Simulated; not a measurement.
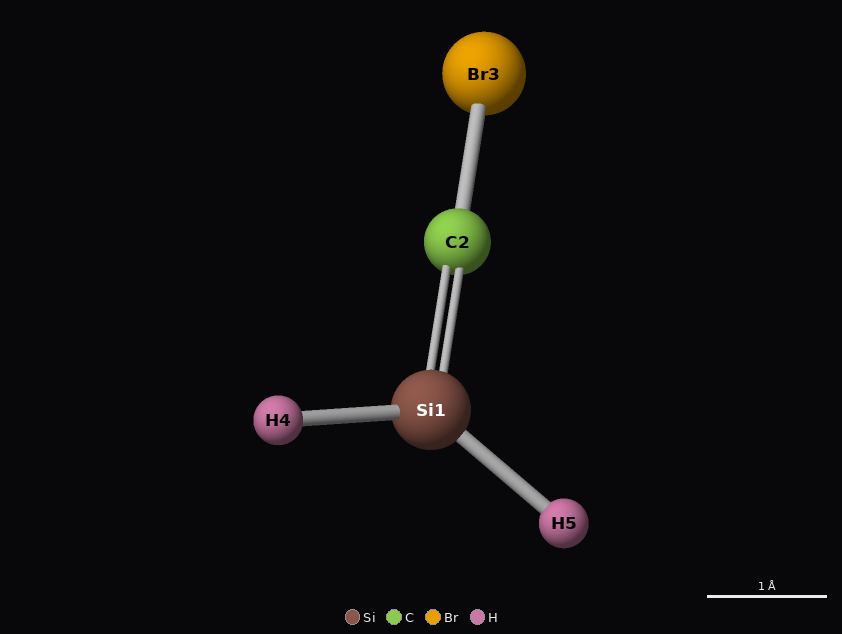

Orthographic view with a scale bar. The species has charge +1 and is a spin singlet. The computed structure is the end point of a PBE0-D4/def2-TZVP optimisation. No frequency run is at hand to confirm it as a minimum.

Give an XYZ file in the frame of the picture: x to the right, y up, z towards the viewer, origin at the mean of the atomic positions.

```xyz
5
CH2BrSi
Si  -0.10  -0.64   0.42
C    0.12   0.77  -0.51
Br   0.35   2.19  -1.45
H   -1.38  -0.73   1.14
H    1.02  -1.59   0.40
```

Time and hardware: the PBE0-D4/def2-TZVP relaxation behind this took 30 s (wall time) on 2 threads of Intel Xeon Platinum 8259CL. Shared host; development build.
